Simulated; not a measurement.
# The potential step between two gates: puckered SnSe bilayer, AB

Two oppositely charged gates put a neutral stack in a displacement field D. The voltage between them is D/ε₀ times an electrical distance, shorter than the real one because the stack screens.

How it was computed: unnamed code, plane waves with PAW datasets (the program's set soft_2), PBE-D3(BJ); isolated slab, charged sheets 5 Å from the outer atoms behind model barriers, atoms held. Voltages count from the uncharged case.

```
  run  D/ε₀ (V/nm)  step in an electron's potential, upper less lower gate (eV)
run 1       −1.810                                                       −1.414
run 2        0.000                                                        0.000
run 3        0.905                                                        0.707
run 4        1.810                                                        1.414
run 5        2.714                                                        2.121
run 6        3.619                                                            ?
```

Q: Estimate the withheld value from the rows shown.

A least-squares line through the 5 rows shown has slope 0.7813 and intercept 0.0001; no row lies more than 0.001 eV off it. The size of the slope, 0.781 nm, is the electrical distance; the sheets are 1.866 nm apart, and screening reaches beyond the outer atoms. At 3.619 it gives 0.7813 × 3.619 + 0.0001 = 2.828 eV, beyond the rows fitted. Rounding and scatter of the rows alone allow about ±0.001 eV there.

The run itself gives 2.828 eV: a miss of 0.000 eV, or 0.0 % of the value. Screening stays linear to within 1 % over this range.

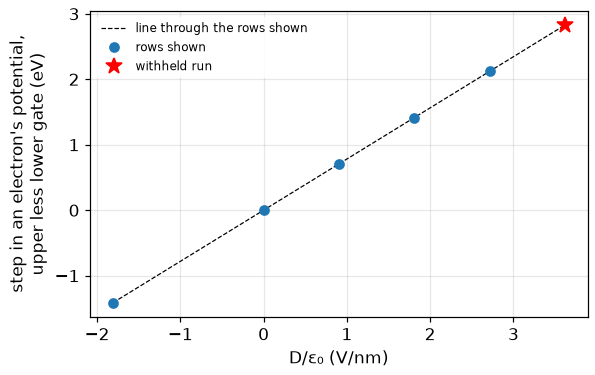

The fit and the withheld run.

**Limits.** The gates are model sheets, not atoms.

Wall times in the study that this comes from, which may hold more runs than are used here (PBE-D3(BJ), SnSe, 8 atoms, cutoff 420 eV), all on 4 threads of Arm Neoverse V2, shared host:

| run | k-mesh | runs | wall time |
| --- | --- | --- | --- |
| cell relaxation | 8×8×1 | 1 | 4.9 min |
| SCF, bands and DOS | 16×18×1 | 3 | 4.8 to 5.9 min each |
| SCF and bands | 16×18×1 | 3 | 5.5 to 5.6 min each |

[Logs are printed without paths, hosts, clocks, repeated set-up lines and the standing remarks that a program may print on its own settings, such as how far it seeks lower states.]
